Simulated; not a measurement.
```xyz
8

Zn    0.0004   -0.0211   -0.2986
C    -0.0099   -0.0117    1.6186
H     0.0513    1.0049    2.0134
H     0.8371   -0.5803    2.0114
H    -0.9254   -0.4697    2.0016
N     0.0122   -0.1801   -2.1089
H     0.8341    0.1287   -2.6113
H    -0.7999    0.1293   -2.6262
```

Geometry: r2SCAN-D4/def2-TZVP.

Method: RKS PBE0-D4/def2-TZVP.

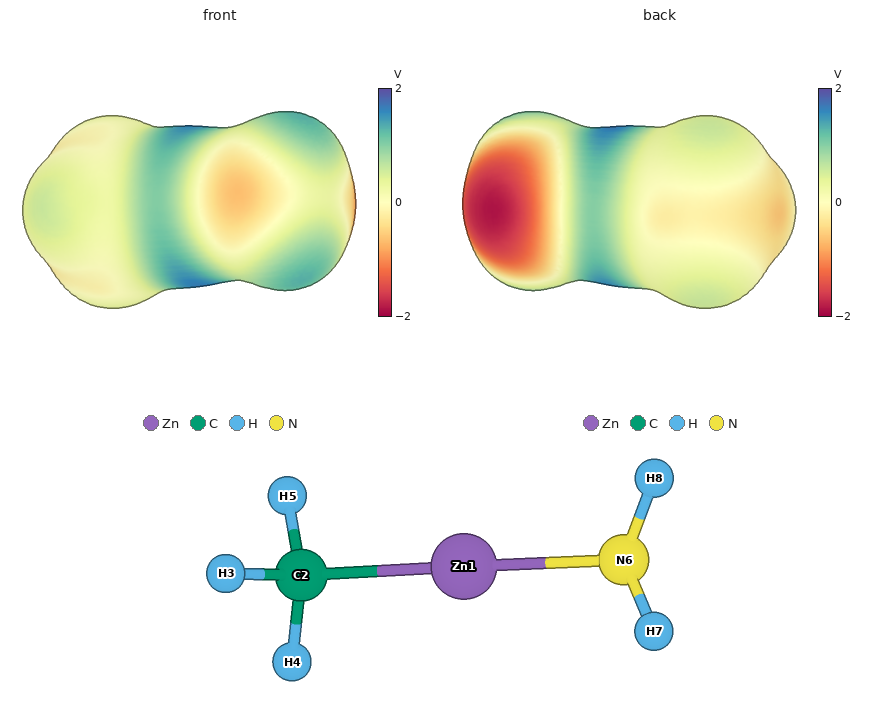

CH5NZn (ZnMe(NH2)). The electrostatic potential painted on the density surface at 0.002 e/bohr³, seen from the front and from behind; the colour scale runs from red (negative) to blue (positive). The bare structure is drawn below in the same view.

**Where is the surface potential most negative and most positive?**

The most negative region (about −1.8 V, or −42 kcal/mol for a unit charge) lies over N6, the most positive (about +1.6 V, or +37 kcal/mol for a unit charge) over Zn1. N6 is a likely acceptor of a hydrogen bond.

Run time: a run of the PBE0-D4/def2-TZVP single point behind this (8 atoms in its input) took 3.3 s of wall time on 4 threads of Intel Xeon at 2.5 GHz. The command was `dft run in.yaml --threads 4 --pin off --events-out ev --progress --plain --max-ram 3916MiB`. The host was shared, and the program was a development build.
